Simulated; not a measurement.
# B₂HF (triplet): trial inputs and their diagnosis

2 inputs are run for B₂HF (triplet) as typed; the log has to tell whether the result can be used and what must change.

Computed with an electronic-structure code, Gaussian basis. Level: the settings change from run to run.

28 further runs of the same task are left out: 12 that didn't finish, 16 set aside as unsound or not needed.

## 1. The system

The geometry is a PBE0/def2-TZVP stationary point (not a proven minimum).

4 atoms, charge 0, spin multiplicity 3.

Atoms are counted from 1 here; the program's logs count them from 0.

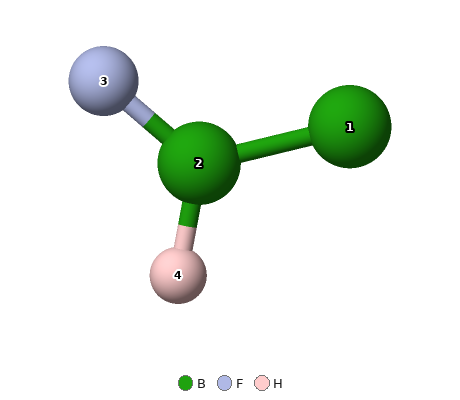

The geometry (boron green, fluorine light blue, hydrogen pink); atoms are numbered from 1 in the order of the file.

## 2. Input 1

The input, in.yaml:

```yaml
crystal:
  periodic: [false, false, false]
  atoms:
    - {symbol: B, position_ang: [0.000000, -0.285996, 1.615495]}
    - {symbol: B, position_ang: [0.000000, 0.444539, 0.154784]}
    - {symbol: F, position_ang: [0.000000, -0.177695, -1.018097]}
    - {symbol: H, position_ang: [0.000000, 1.648828, 0.202133]}
basis:
  gaussian: {orbitals: cc-pVDZ}
magnetization: {spin_polarized: false, initial_magnetization: 2}
correlation: {active_space: {ras: {orbitals: [6, 2, 36], electrons: 14, max_holes: 2, max_particles: 2}, fixed_orbitals: true}}
scf: {lower_state_search: light}
scf: {max_iter: 3}
output: {forces: true}
```

Launch:

```console
> dft run in.yaml --threads 1 --pin off --events-out ev --progress --plain --max-ram 2393MiB
```

Output:

```text
Error: YAML parse error: error: line 13 column 1: duplicate mapping key: scf, set DuplicateKeyPolicy in Options if acceptable
  --> <input>:13:1
   |
11 | correlation: {active_space: {ras: {orbitals: [6, 2, 36], electron…
12 | scf: {lower_state_search: light}
13 | scf: {max_iter: 3}
   | ^ duplicate mapping key: scf, set DuplicateKeyPolicy in Options if acceptable
14 | output: {forces: true}
   |
```

It took 0.08 s on 1 thread of Intel Xeon at 2.50GHz, shared host.

What is wrong: The run ended at the input check. It says: «line 13 column 1: duplicate mapping key: scf, set DuplicateKeyPolicy in Options if acceptable» The same key is given twice at one level. What to do: keep one of the two, with both settings in it.

## 3. Input 2

The input, in.yaml:

```yaml
crystal:
  periodic: [false, false, false]
  atoms:
    - {symbol: B, position_ang: [0.000000, -0.285996, 1.615495]}
    - {symbol: B, position_ang: [0.000000, 0.444539, 0.154784]}
    - {symbol: F, position_ang: [0.000000, -0.177695, -1.018097]}
    - {symbol: H, position_ang: [0.000000, 1.648828, 0.202133]}
basis:
  gaussian: {orbitals: 6-31G}
magnetization: {spin_polarized: false, initial_magnetization: 2}
correlation: {method: sc_nevpt2, electrons: valence, active_space: {window: {electrons: 4, orbitals: 4}, places: [1, 2]}}
accuracy: high
```

Launched as before.

Output:

```text
Error: invalid value for `correlation.active_space`: name one of window, places and ras
```

It took 0.08 s on 1 thread of Intel Xeon at 2.50GHz, shared host.

Diagnosis: The run was refused. The active space is defined twice. To mend it, keep one definition.

## 4. How the runs ended

```tsv
input	level	ended	cause	time
1	CISD/cc-pVDZ	refused	the same key is given twice at one level	0.08 s
2	NEVPT2(4,4)/6-31G	refused	the active space is defined twice	0.08 s
```

2 refused.
